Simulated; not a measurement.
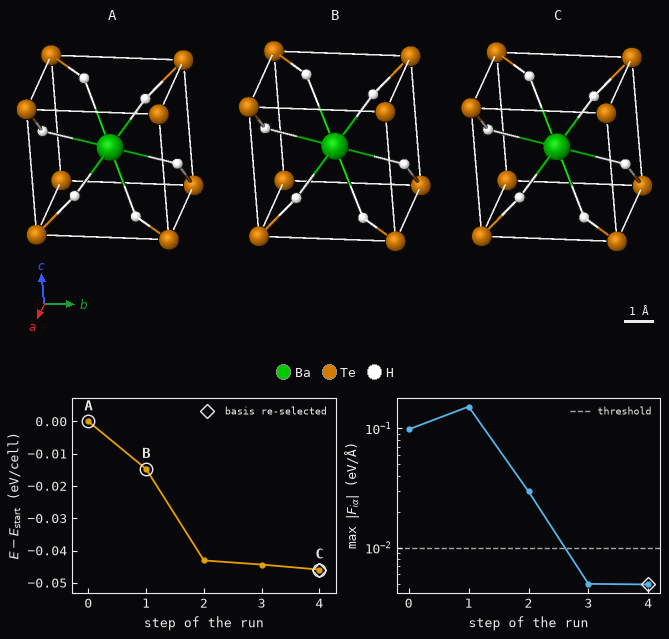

Frames of a relaxation of a crystal of BaTeH₆ (built on the LaAlH6-166 type type), marked on the history of the run. Style: ball-and-stick. Shown: the cell of the calculation, from a free direction.

The calculation used DFT, r2SCAN+rVV10, plane waves, PAW.

The input:
```yaml
crystal:
  lattice:
    - [3.4628443173, 1.9992740987, 2.5099209589]
    - [-3.4628443173, 1.9992740987, 2.5099209589]
    - [0.0, -3.9985481975, 2.5099209589]
  atoms:
    - { symbol: Ba, position: [0.5, 0.5, 0.5] }
    - { symbol: Te, position: [0.0, 0.0, 0.0] }
    - { symbol: H, position: [0.9586628067, 0.3031168983, 0.3031168983] }
    - { symbol: H, position: [0.3031168983, 0.9586628067, 0.3031168983] }
    - { symbol: H, position: [0.3031168983, 0.3031168983, 0.9586628067] }
    - { symbol: H, position: [0.0413371933, 0.6968831017, 0.6968831017] }
    - { symbol: H, position: [0.6968831017, 0.0413371933, 0.6968831017] }
    - { symbol: H, position: [0.6968831017, 0.6968831017, 0.0413371933] }
kpoints:
  mp_grid: { grid: [6, 6, 6] }
hamiltonian:
  xc: r2scan
  dispersion: rvv10
scf:
  occupations: { method: fermi_dirac, width: 0.03 }
relax:
  f_tol: 0.01
  cell: {}
  max_steps: 120
```

Run as
```bash
dft run input.yaml --threads 4 --pin off --max-ram 4608MiB --backend cpu --events-out ev --progress --plain --runs-dir out
```

**Describe the path.**

The largest moves relative to the cell, 0.061 Å, are those of H3, H4, H5, H6, H7 and H8. H4 goes along [−2 −1 −2]. Ba and Te stay in place. The volume changes by +6.6 %, with a = b = c 4.721 → 4.825 Å (+2.2 %), α 94.4° → 94.6°, β 94.4° → 94.6°, γ 94.4° → 94.6°. Near-neighbour distances that change, for instance: Ba1–H3 2.721 → 2.816 Å, Ba1–H3 (another image) 2.626 → 2.701 Å, Te2–H3 1.977 → 1.965 Å. Bond angles that change, for instance: Ba1–H3–Te2 130.6° → 133.1°. The space group stays R-3m (No. 166). Over 3 accepted moves (4 points after the start) the energy falls by 45.9 meV per cell of the calculation. The largest force component goes from 0.098 to 0.0049 eV/Å. The pressure goes from 1.14 to −0.01 GPa. At 1 point the geometry stayed and the basis and grid were re-selected for the new cell (energy shift of 1.6 meV per cell of the calculation at most each time). From step 0 to 1: H atoms move most (0.11 Å), volume +10.2 %, energy −14.7 meV per cell of the calculation. From step 1 to 4: H atoms move most (0.05 Å), volume −3.2 %, energy −31.2 meV per cell of the calculation.

Timing: the r2SCAN+rVV10 relaxation behind this (8 atoms in its input) needed 24 s on 4 threads of Arm Neoverse V1, with a peak memory of 0.73 GiB. The host was shared, so the time is rough. The program was a development build.
